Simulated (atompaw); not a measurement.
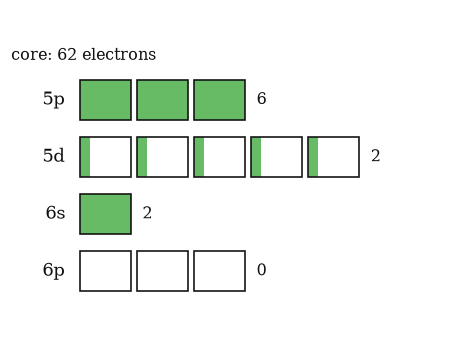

Figure 1. The valence shells of the reference configuration: a box for each of the 2l + 1 orbitals, shaded by the share of the shell that is filled, with the electron count at the right.

# Pseudopotential generation, with input and output: Hf

- system: hafnium (Hf, Z = 72), core [Kr] 4d10 4f14 5s2, reference valence 5p6 5d2 6s2 6p0, valence charge 10.
- method: PAW (atompaw) potential, LDA (PW92), scalar-relativistic, made with atompaw 4.2.0.5

**Input file**
```
Hf 72
LDA-PW scalarrelativistic loggrid 2001 logderivrange -5 5 251
6 6 5 4 0 0
6 1 0
5 2 2
0 0 0
c
c
c
c
c
v
c
c
c
v
v
c
c
v
c
2
3.00 2.45 2.65 2.90
y
4.85
n
n
y
2.7
n
custom rrkj gramschmidtortho besselshape
bessel
2.62
3.00
2.00
3.00
3.00
3.00
```

The lines that ask for output files, and the closing END, are left off the end of the input.

Launched with:
```bash
atompaw < Hf.input > Hf.log
```

**Log**
```
 Completed calculations for Hf (AE)

 Exchange-correlation type: LDA, Perdew-Wang correlation

 Radial integration grid is logarithmic
 r0 =   9.4764859E-05 h =   6.8230699E-03   n =      2001 rmax =   8.0000000E+01

 Scalar relativistic calculation

 AEatom converged in  54 iterations
   nz     =  72.00
   delta  =       9.463392610313E-17

 All Electron Orbital energies:
  n  l      occupancy      energy
  1  0      2.0000000E+00 -4.7944776E+03
  2  0      2.0000000E+00 -8.2003002E+02
  3  0      2.0000000E+00 -1.8680505E+02
  4  0      2.0000000E+00 -3.7585164E+01
  5  0      2.0000000E+00 -4.9372531E+00
  6  0      2.0000000E+00 -3.8671065E-01
  2  1      6.0000000E+00 -7.2030728E+02
  3  1      6.0000000E+00 -1.5701847E+02
  4  1      6.0000000E+00 -2.7808553E+01
  5  1      6.0000000E+00 -2.6250219E+00
  6  1      0.0000000E+00 -1.0767868E-01
  3  2      1.0000000E+01 -1.2170398E+02
  4  2      1.0000000E+01 -1.5174915E+01
  5  2      2.0000000E+00 -2.1095185E-01
  4  3      1.4000000E+01 -1.2519629E+00

 Total energy
   Total                    :   -30138.40100440097012

 ---
 Completed calculations for Hf (SC)

 Exchange-correlation type: LDA, Perdew-Wang correlation

 Radial integration grid is logarithmic
 r0 =   9.4764859E-05 h =   6.8230699E-03   n =      2001 rmax =   8.0000000E+01

 Scalar relativistic calculation

 SCatom converged in   1 iterations
   nz     =  72.00
   delta  =       6.922399564305E-17

 Valence Electron Orbital energies:
  n  l      occupancy      energy
   6  0      2.0000000E+00 -3.8671065E-01
   5  1      6.0000000E+00 -2.6250219E+00
   6  1      0.0000000E+00 -1.0767868E-01
   5  2      2.0000000E+00 -2.1095185E-01

 Total energy
   Total                    :   -30138.40100440277820
   Valence                  :     -645.91822273774176

 PAW parameters:
       lmax =            2
         rc =    3.0044654809515108
        irc =         1520
   rc_shape =    2.4650787353606827
    rc_vloc =    2.6572195560737648
    rc_core =    2.9036925835475049
   Vloc: truncated form - Vps(r)=A.sin(qr)/r for r<rc
   Projector type: RRKJ pseudization + Gram-Schmidt ortho.
   Bessel compensation charge shape zeroed at   2.4651E+00

 Number of basis functions     6
 No.   n  nodes  l      Energy         Cp coeff         Occ
  1    6    5    0   -0.3867107E+00  0.1000000E+01  0.2000000E+01
  2  999    6    0    0.4850000E+01  0.1554082E+00  0.0000000E+00
  3    5    3    1   -0.2625022E+01  0.1000000E+01  0.6000000E+01
  4    6    4    1   -0.1076787E+00  0.7621102E+00  0.0000000E+00
  5    5    2    2   -0.2109518E+00  0.1000000E+01  0.2000000E+01
  6  999    3    2    0.2700000E+01  0.2806496E+00  0.0000000E+00

 Eigenvalues of overlap operator (in the basis of projectors):
    1       -2.67658879E-03
    2        6.11957869E-01
    3        8.26566544E-01
    4        1.80603495E+00
    5        2.05085544E+01
    6        6.97994108E+01

The overlap operator has at least one negative eigenvalue!
It might be not positive definite...
Program is stopping.
This probably means that your projectors are too similar
or that your PAW basis is incomplete.
Advice: try to change your input parameters (f.i. : reference energies).
```

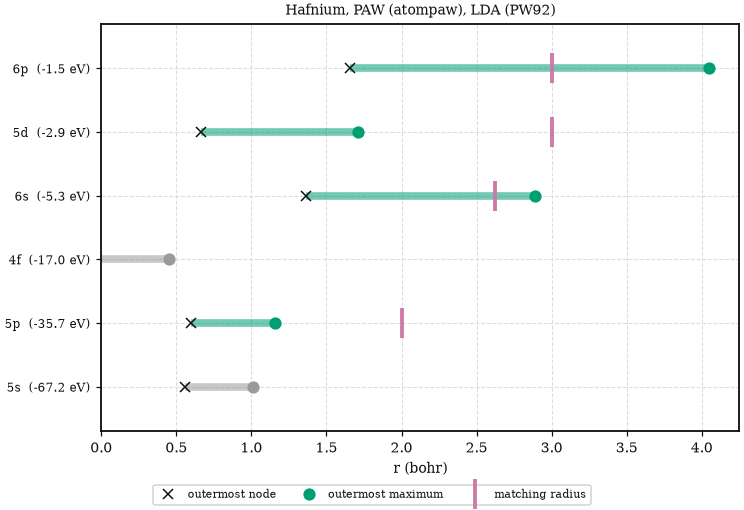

Figure 2. Outer shells of the all-electron reference atom: each bar runs from the outermost node (or the nucleus) to the outermost maximum of u(r); the tick is the radius chosen for the pseudo-wave. Shells without a tick have no pseudo-wave of their own. Levels, nodes and maxima are from ld1.x, scalar-relativistic.

- Radii against the shells: 5p: 2.00 bohr, outside the maximum; 6s: 2.62 bohr, between node and maximum; 5d: 3.00 bohr, outside the maximum; 6p: 3.00 bohr, between node and maximum.

**Outcome**

- outcome: ended with an error
- hardware: 1 CPU thread, shared host
- wall time: 24 s

**Diagnosis**

The generator stopped with the message “atompaw: The overlap operator has at least one negative eigenvalue!”. In words: the overlap operator built from these waves and projectors is not positive definite.
